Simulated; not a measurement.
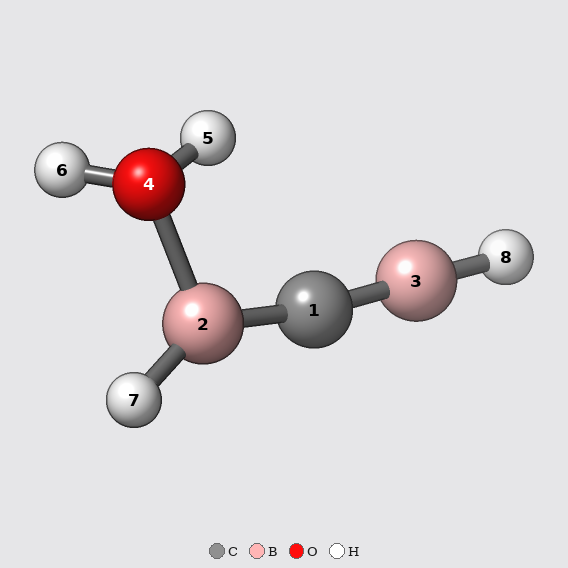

Atoms carry their numbers in the input. The computed structure is the end point of a PBE-D4/def2-SVP optimisation. No frequency run is at hand to confirm it as a minimum.

Give these bond angles: B2–C1–B3, C1–B2–O4, C1–B2–H7, O4–B2–H7, C1–B3–H8, B2–O4–H5, B2–O4–H6, H5–O4–H6.

```tsv
angle	degrees
B2–C1–B3	172.9
C1–B2–O4	108.4
C1–B2–H7	143.6
O4–B2–H7	108.0
C1–B3–H8	179.2
B2–O4–H5	95.7
B2–O4–H6	114.4
H5–O4–H6	109.5
```

Timing: the run behind this (8 atoms in its input) took 46 s on 2 threads of Intel Xeon Platinum 8488C. The host was shared, and the program was a development build.
